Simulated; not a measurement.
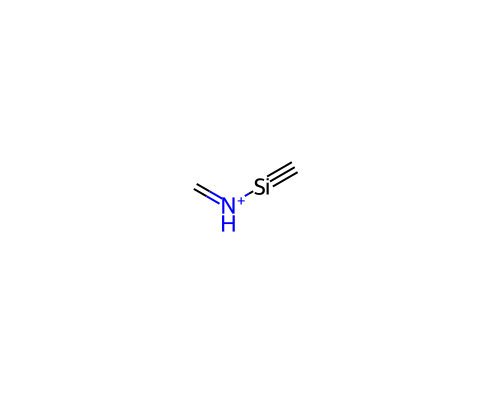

Structural formula above. State: charge +1, singlet. The computed structure is the end point of a PBE0-D4/def2-TZVP optimisation. No frequency run is at hand to confirm it as a minimum.

Describe the 3D structure.

The species is C2H4NSi(+). As SMILES it reads `C#[Si][NH+]=C`. It has no ring. Among its groups: Si–N bond. This geometry has Cs symmetry. All atoms lie on one plane. Coordination: 1 C bent; 1 Si bent; 1 N trigonal planar; 1 C trigonal planar.

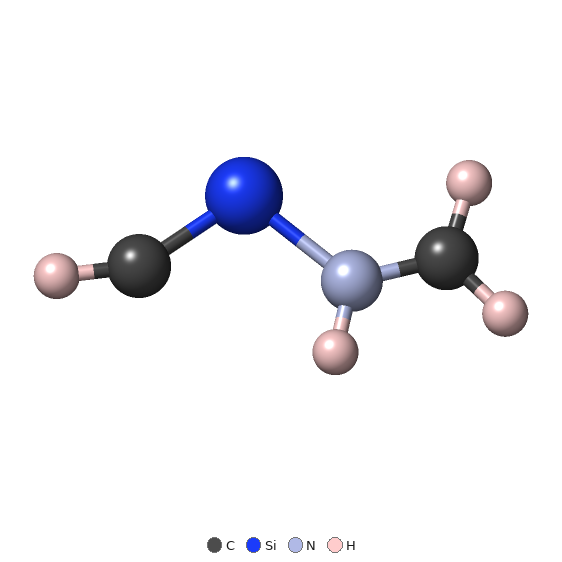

The PBE0-D4/def2-TZVP relaxation behind this (8 atoms in its input) took 40 s (wall time) on 2 threads of Arm Neoverse V1. The host was shared, so the time is rough. The program was a development build.
